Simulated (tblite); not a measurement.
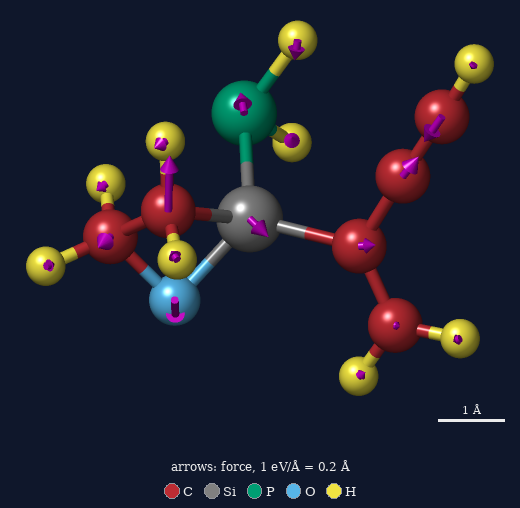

Starting geometry of C₆H₉OPSi with the computed forces as purple arrows. The picture is a ball-and-stick view, seen at a tilt.

Theory: GFN2-xTB geometry optimisation, gas phase in tblite. 

**Is this structure relaxed? If not, where do the atoms go?**

It isn't relaxed: the largest force vector, on a C atom, is 4.76 eV/Å. The final displacements have little in common with the starting forces (cosine between the two patterns 0.20). Over 151 geometry steps the energy falls by 2.305 eV. An H atom moves most after the best rigid fit: 1.44 Å. By element the largest moves are H 1.44 Å, O 0.80 Å, P 0.77 Å, C 0.66 Å, Si 0.41 Å. Among the contacts that change: H–P 1.484 → 1.382 Å, H–P 1.466 → 1.385 Å, P–Si 2.187 → 2.248 Å, C–Si 1.846 → 1.906 Å. Among the angles between lasting bonds that change: Si–P–H 108.1° → 93.1°, C–C–O 87.3° → 101.2°, H–P–H 105.2° → 92.6°. Among other motions, torsion angles change about C–O by about 50°, C–C by about 45°, C–Si by about 40°. Cost: 2.5 s on 1 thread of Intel(R) Xeon(R) Platinum 8259CL CPU @ 2.50GHz (shared host).
